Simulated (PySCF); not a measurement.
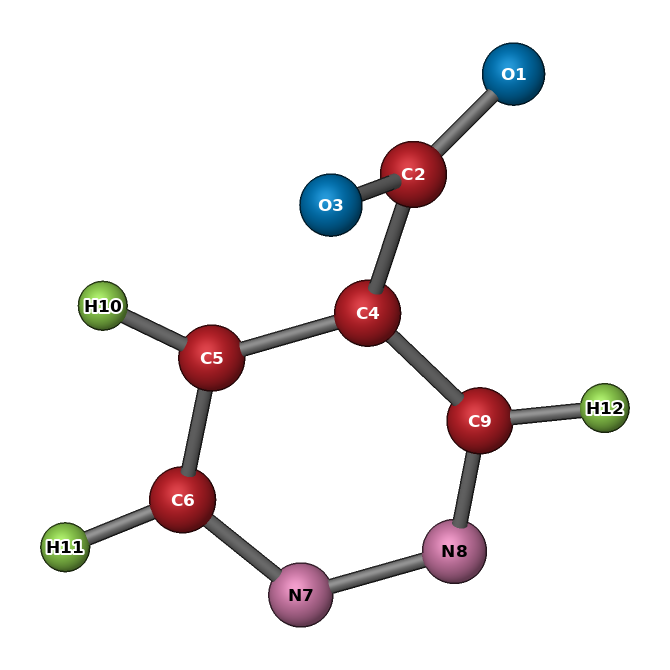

The questions are on isotropic NMR shieldings of the H atoms. Charge −1, singlet. Geometry: a frame of a GFN2-xTB molecular-dynamics simulation, not a minimum. Level of theory: GIAO PBE0/pcSseg-1 NMR shielding, non-relativistic, gas phase (PySCF 2.14.0).

List the isotropic NMR shieldings of the H atoms.

| atom | σ (ppm) |
| --- | --- |
| H10 | 24.87 |
| H11 | 22.65 |
| H12 | 23.12 |

The PBE0/pcSseg-1 NMR shielding run behind this (12 atoms in its input) took 50 s of wall time on one thread (processor not recorded).
